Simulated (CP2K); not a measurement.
# Near-edge X-ray absorption of succinimide by TDDFT, part 2 of 2

Where do the core excitations of succinimide lie (O K edge), and which settings decide that?

CP2K 2026.2; core excitations of succinimide by linear-response TDDFT with core-valence separation.

So far. Step 4 (GW2X correction, O K edge): Against PBEh(45%) in aug-cc-pVDZ, the leading line moves by +4.83 eV, to 532.12 eV. Step 5 (Another functional, O K edge): Against PBEh(45%) in aug-cc-pVDZ, the leading line moves by -7.85 eV, to 519.44 eV; the strength of O1's goes from 0.0388 to 0.0313. The next line of O1 over the strength cut lies 3.44 eV higher, against 4.69.

## 6. GW2X on another functional, O K edge

Level of this step: core excitations by linear-response TDDFT with core-valence separation, all-electron GAPW, PBE0, GW2X correction of the core level (CP2K).

Changed: functional from PBEh(45%) to PBE0 and GW2X switched on. The orbitals of the earlier run with this functional and basis are copied in, so most of the SCF is skipped.

The input, run.inp:

```
&GLOBAL
  PROJECT mol
  RUN_TYPE ENERGY
  PRINT_LEVEL LOW
  PREFERRED_DIAG_LIBRARY SCALAPACK
&END GLOBAL
&FORCE_EVAL
  &DFT
    BASIS_SET_FILE_NAME EMSL_BASIS_SETS
    POTENTIAL_FILE_NAME POTENTIAL
    AUTO_BASIS RI_XAS MEDIUM
    CHARGE 0
    &MGRID
      CUTOFF 300
      REL_CUTOFF 50
      NGRIDS 5
    &END MGRID
    &QS
      METHOD GAPW
    &END QS
    &POISSON
      PERIODIC NONE
      PSOLVER WAVELET
    &END POISSON
    &SCF
      SCF_GUESS RESTART
      EPS_SCF 1.0E-07
      MAX_SCF 60
    &END SCF
    &XC
      &XC_FUNCTIONAL
        &HYB_GGA_XC_PBEH
        &END HYB_GGA_XC_PBEH
      &END XC_FUNCTIONAL
      &HF
        FRACTION 0.25
        &MEMORY
          MAX_MEMORY 6000
        &END MEMORY
      &END HF
    &END XC
    &XAS_TDP
      &DONOR_STATES
        DEFINE_EXCITED BY_INDEX
        ATOM_LIST 1
        STATE_TYPES 1s
        N_SEARCH 7
        LOCALIZE
      &END DONOR_STATES
      TAMM_DANCOFF T
      N_EXCITED 30
      GRID O 150 200
      &KERNEL
        RI_REGION 3
        &XC_FUNCTIONAL
          &HYB_GGA_XC_PBEH
          &END HYB_GGA_XC_PBEH
        &END XC_FUNCTIONAL
        &EXACT_EXCHANGE
          FRACTION 0.25
        &END EXACT_EXCHANGE
      &END KERNEL
      &GW2X
      &END GW2X
    &END XAS_TDP
    &LOCALIZE
    &END LOCALIZE
  &END DFT
  &SUBSYS
    &CELL
      ABC 13 13 13
      PERIODIC NONE
    &END CELL
    &TOPOLOGY
      &CENTER_COORDINATES
      &END CENTER_COORDINATES
    &END TOPOLOGY
    &COORD
      O     2.404292    0.432335    0.695895
      C     1.240514    0.267486    0.373675
      C     0.565274   -0.997276   -0.150823
      C    -0.902342   -0.609526   -0.390511
      C    -1.004743    0.862573    0.006108
      O    -1.979351    1.593951   -0.020965
      N     0.262474    1.259054    0.428292
      H     0.694950   -1.792940    0.593934
      H     1.090014   -1.324375   -1.057674
      H    -1.613985   -1.183957    0.215856
      H    -1.220323   -0.713757   -1.435758
      H     0.463225    2.206434    0.741970
    &END COORD
    &KIND O
      BASIS_SET aug-cc-pVDZ
      POTENTIAL ALL
    &END KIND
    &KIND C
      BASIS_SET aug-cc-pVDZ
      POTENTIAL ALL
    &END KIND
    &KIND N
      BASIS_SET aug-cc-pVDZ
      POTENTIAL ALL
    &END KIND
    &KIND H
      BASIS_SET aug-cc-pVDZ
      POTENTIAL ALL
    &END KIND
  &END SUBSYS
&END FORCE_EVAL
```

Started as:

```bash
$ OMP_NUM_THREADS=4 cp2k.psmp -i run.inp -o run.out
```

Numbers of over 12 decimals in the logs are rounded to 6 here.

What it wrote:

```text
 [... SCF ...]
 Total energy:                                              -360.327429
 [...]
  # Start of calculations for donor state of type 1s for atom   1 of kind O
    The following localized MO(s) have been associated with the donor state(s)
    based on the overlap with the components of a minimal STO basis:
                                             Spin   MO index     overlap(sum)
                                                1          1          0.99451
[...]
4                        0.000170
      Final GW2X shift for this donor MO (eV):  14.572686
    Calculations done:
    First singlet XAS excitation energy (eV):                534.016036
    Ionization potentials for XPS (GW2X):                    537.748948
  !===========================================================================!
  !     End of TDDFPT driven X-rays absorption spectroscopy calculations      !
  !===========================================================================!
 ENERGY| Total FORCE_EVAL ( QS ) energy [hartree]           -358.614100
```

The job ended after 16 s (4 threads of Arm Neoverse V2, shared host; peak memory 2.4 GiB; 47 s of CPU time).

The closing ENERGY line (-358.614 Ha) differs from the SCF total energy (-360.327 Ha); it is printed after the GW2X step and isn't used here.

Against PBEh(45%) in aug-cc-pVDZ, the leading line moves by +6.73 eV, to 534.02 eV. The next line of O1 over the strength cut lies 3.44 eV higher, against 4.69.

```
atom  GW2X shift (eV)  core ionisation energy (eV)  leading line (eV)  term value (eV)
  O1            14.57                       537.75             534.02             3.73
```

## 7. Another basis, O K edge

Changed: basis from aug-cc-pVDZ to 6-311G**.

The input, run.inp:

```
&GLOBAL
  PROJECT mol
  RUN_TYPE ENERGY
  PRINT_LEVEL LOW
  PREFERRED_DIAG_LIBRARY SCALAPACK
&END GLOBAL
&FORCE_EVAL
  &DFT
    BASIS_SET_FILE_NAME EMSL_BASIS_SETS
    POTENTIAL_FILE_NAME POTENTIAL
    AUTO_BASIS RI_XAS MEDIUM
    CHARGE 0
    &MGRID
      CUTOFF 300
      REL_CUTOFF 50
      NGRIDS 5
    &END MGRID
    &QS
      METHOD GAPW
    &END QS
    &POISSON
      PERIODIC NONE
      PSOLVER WAVELET
    &END POISSON
    &SCF
      SCF_GUESS ATOMIC
      EPS_SCF 1.0E-07
      MAX_SCF 60
    &END SCF
    &XC
      &XC_FUNCTIONAL
        &HYB_GGA_XC_PBEH
          _BETA 0.45
        &END HYB_GGA_XC_PBEH
      &END XC_FUNCTIONAL
      &HF
        FRACTION 0.45
        &MEMORY
          MAX_MEMORY 6000
        &END MEMORY
      &END HF
    &END XC
    &XAS_TDP
      &DONOR_STATES
        DEFINE_EXCITED BY_INDEX
        ATOM_LIST 1
        STATE_TYPES 1s
        N_SEARCH 7
        LOCALIZE
      &END DONOR_STATES
      TAMM_DANCOFF T
      N_EXCITED 30
      GRID O 150 200
      &KERNEL
        RI_REGION 3
        &XC_FUNCTIONAL
          &HYB_GGA_XC_PBEH
            _BETA 0.45
          &END HYB_GGA_XC_PBEH
        &END XC_FUNCTIONAL
        &EXACT_EXCHANGE
          FRACTION 0.45
        &END EXACT_EXCHANGE
      &END KERNEL
    &END XAS_TDP
    &LOCALIZE
    &END LOCALIZE
  &END DFT
  &SUBSYS
    &CELL
      ABC 13 13 13
      PERIODIC NONE
    &END CELL
    &TOPOLOGY
      &CENTER_COORDINATES
      &END CENTER_COORDINATES
    &END TOPOLOGY
    &COORD
      O     2.404292    0.432335    0.695895
      C     1.240514    0.267486    0.373675
      C     0.565274   -0.997276   -0.150823
      C    -0.902342   -0.609526   -0.390511
      C    -1.004743    0.862573    0.006108
      O    -1.979351    1.593951   -0.020965
      N     0.262474    1.259054    0.428292
      H     0.694950   -1.792940    0.593934
      H     1.090014   -1.324375   -1.057674
      H    -1.613985   -1.183957    0.215856
      H    -1.220323   -0.713757   -1.435758
      H     0.463225    2.206434    0.741970
    &END COORD
    &KIND O
      BASIS_SET 6-311G**
      POTENTIAL ALL
    &END KIND
    &KIND C
      BASIS_SET 6-311G**
      POTENTIAL ALL
    &END KIND
    &KIND N
      BASIS_SET 6-311G**
      POTENTIAL ALL
    &END KIND
    &KIND H
      BASIS_SET 6-311G**
      POTENTIAL ALL
    &END KIND
  &END SUBSYS
&END FORCE_EVAL
```

What it wrote:

```text
 [... SCF ...]
 Total energy:                                              -360.376635
 [...]
  # Start of calculations for donor state of type 1s for atom   1 of kind O
    The following localized MO(s) have been associated with the donor state(s)
    based on the overlap with the components of a minimal STO basis:
                                             Spin   MO index     overlap(sum)
                                                1          1          0.99909
    The next best overlap for spin 1 is 0.00000 for MO with index    1
    Mulliken population analysis retricted to the associated MO(s) yields:
                                                  Spin  MO index     charge
                                                     1         1      1.000
    Calculations done:
    First singlet XAS excitation energy (eV):                526.639929
  !===========================================================================!
  !     End of TDDFPT driven X-rays absorption spectroscopy calculations      !
  !===========================================================================!
 ENERGY| Total FORCE_EVAL ( QS ) energy [hartree]           -360.376635
```

Elapsed: 30 s, on 4 threads; peak memory 1.6 GiB; 68 s of CPU time.

Against PBEh(45%) in aug-cc-pVDZ, the leading line moves by -0.65 eV, to 526.64 eV; the strength of O1's goes from 0.0388 to 0.0410. The next line of O1 over the strength cut lies 6.13 eV higher, against 4.69.

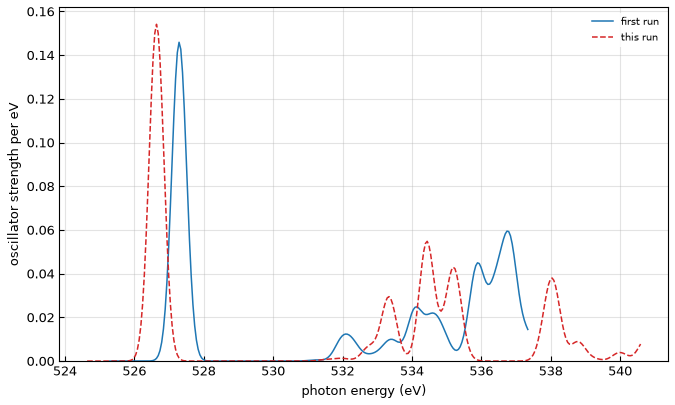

This run beside the first.

## 8. Another input, O K edge

In this try the input is made faulty on purpose, to show what that does.

The input, run.inp:

```
&GLOBAL
  PROJECT mol
  RUN_TYPE ENERGY
  PRINT_LEVEL LOW
  PREFERRED_DIAG_LIBRARY SCALAPACK
&END GLOBAL
&FORCE_EVAL
  &DFT
    BASIS_SET_FILE_NAME EMSL_BASIS_SETS
    POTENTIAL_FILE_NAME POTENTIAL
    AUTO_BASIS RI_XAS MEDIUM
    CHARGE 0
    &MGRID
      CUTOFF 60
      REL_CUTOFF 50
      NGRIDS 5
    &END MGRID
    &QS
      METHOD GAPW
    &END QS
    &POISSON
      PERIODIC NONE
      PSOLVER WAVELET
    &END POISSON
    &SCF
      SCF_GUESS ATOMIC
      EPS_SCF 1.0E-07
      MAX_SCF 60
    &END SCF
    &XC
      &XC_FUNCTIONAL
        &HYB_GGA_XC_PBEH
          _BETA 0.45
        &END HYB_GGA_XC_PBEH
      &END XC_FUNCTIONAL
      &HF
        FRACTION 0.45
        &MEMORY
          MAX_MEMORY 6000
        &END MEMORY
      &END HF
    &END XC
    &XAS_TDP
      &DONOR_STATES
        DEFINE_EXCITED BY_INDEX
        ATOM_LIST 1
        STATE_TYPES 1s
        N_SEARCH 7
        LOCALIZE
      &END DONOR_STATES
      TAMM_DANCOFF T
      N_EXCITED 30
      GRID O 150 200
      &KERNEL
        RI_REGION 3
        &XC_FUNCTIONAL
          &HYB_GGA_XC_PBEH
            _BETA 0.45
          &END HYB_GGA_XC_PBEH
        &END XC_FUNCTIONAL
        &EXACT_EXCHANGE
          FRACTION 0.45
        &END EXACT_EXCHANGE
      &END KERNEL
    &END XAS_TDP
    &LOCALIZE
    &END LOCALIZE
  &END DFT
  &SUBSYS
    &CELL
      ABC 13 13 13
      PERIODIC NONE
    &END CELL
    &TOPOLOGY
      &CENTER_COORDINATES
      &END CENTER_COORDINATES
    &END TOPOLOGY
    &COORD
      O     2.404292    0.432335    0.695895
      C     1.240514    0.267486    0.373675
      C     0.565274   -0.997276   -0.150823
      C    -0.902342   -0.609526   -0.390511
      C    -1.004743    0.862573    0.006108
      O    -1.979351    1.593951   -0.020965
      N     0.262474    1.259054    0.428292
      H     0.694950   -1.792940    0.593934
      H     1.090014   -1.324375   -1.057674
      H    -1.613985   -1.183957    0.215856
      H    -1.220323   -0.713757   -1.435758
      H     0.463225    2.206434    0.741970
    &END COORD
    &KIND O
      BASIS_SET aug-cc-pVDZ
      POTENTIAL ALL
    &END KIND
    &KIND C
      BASIS_SET aug-cc-pVDZ
      POTENTIAL ALL
    &END KIND
    &KIND N
      BASIS_SET aug-cc-pVDZ
      POTENTIAL ALL
    &END KIND
    &KIND H
      BASIS_SET aug-cc-pVDZ
      POTENTIAL ALL
    &END KIND
  &END SUBSYS
&END FORCE_EVAL
```

What it wrote:

```text
 [... SCF ...]
 Total energy:                                              -357.330019
 [...]
  # Start of calculations for donor state of type 1s for atom   1 of kind O
    The following localized MO(s) have been associated with the donor state(s)
    based on the overlap with the components of a minimal STO basis:
                                             Spin   MO index     overlap(sum)
                                                1          1          0.99499
    The next best overlap for spin 1 is 0.00000 for MO with index    1
    Mulliken population analysis retricted to the associated MO(s) yields:
                                                  Spin  MO index     charge
                                                     1         1      0.995
    Calculations done:
    First singlet XAS excitation energy (eV):                540.433809
  !===========================================================================!
  !     End of TDDFPT driven X-rays absorption spectroscopy calculations      !
  !===========================================================================!
 ENERGY| Total FORCE_EVAL ( QS ) energy [hartree]           -357.330019
```

Run time: 27 s. Hardware: 4 threads; peak memory 1.6 GiB.

The input has a fault: the plane-wave cutoff is far too low. Against PBEh(45%) in aug-cc-pVDZ, the leading line moves by +13.14 eV, to 540.43 eV. The next line of O1 over the strength cut lies 5.37 eV higher, against 4.69.

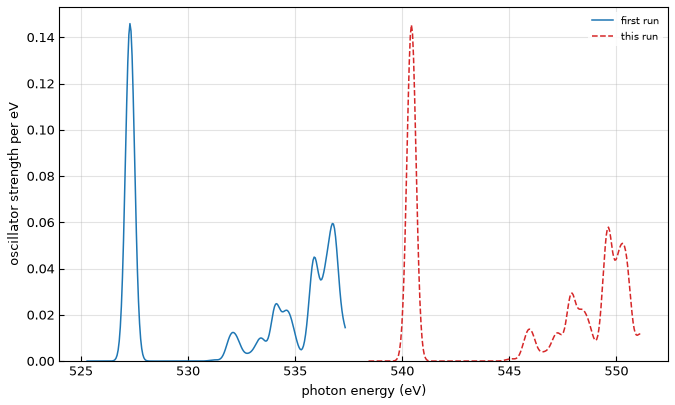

This run beside the first.

## 9. The O K edge level by level

```
           level  exact exchange (%)  O1 (eV)
            PBE0                  25   519.44
       PBEh(45%)                  45   527.29
     PBE0 + GW2X                  25   534.02
PBEh(45%) + GW2X                  45   532.12
```

Leading lines.

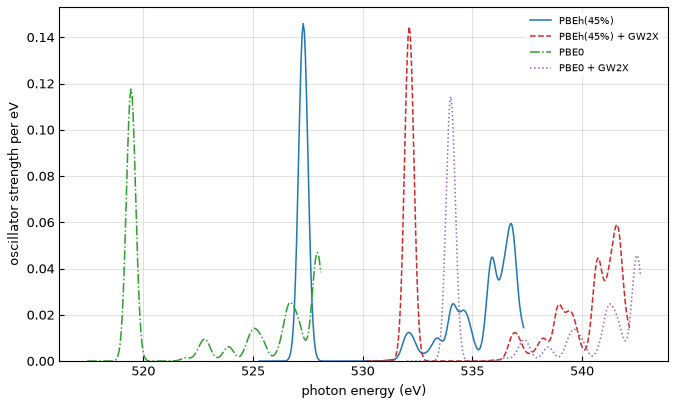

The spectrum at each level.

## 10. What came out

```yaml
o_1s_ionisation_energy_pbeh_45_gw2x: O1 537.88 eV
o_k_edge_leading_lines_pbeh_45_gw2x: O1 532.12 eV
```

With GW2X the ionisation energy of O1 follows the functional less (537.75 and 537.88 eV) than the term value does (3.73 and 5.76 eV). At the O K edge the leading line of O1 moves from 519.4 eV (PBE0) to 527.3 eV (PBEh(45%)); with GW2X it lies at 534.0 eV (PBE0) and 532.1 eV (PBEh(45%)). Lines are vertical, at one geometry, with no vibrational structure. GW2X ionisation energies and lines can be off by 1 to 2 eV either way, and a good line position may hide errors that cancel. These values hold no scalar relativity, about 0.4 eV for O 1s. Rydberg lines, and the discretised continuum above threshold, depend on the basis and the box.

[Banner, clock and machine lines of the logs are left out without a mark of their own.]

[Logs are printed without paths, hosts, clocks, repeated set-up lines and the standing remarks that a program may print on its own settings, such as how far it seeks lower states.]

[Hosts, paths, dates, database ids (printed as entryN), source tags and the programs' standing remarks are cut or masked in the printed files.]
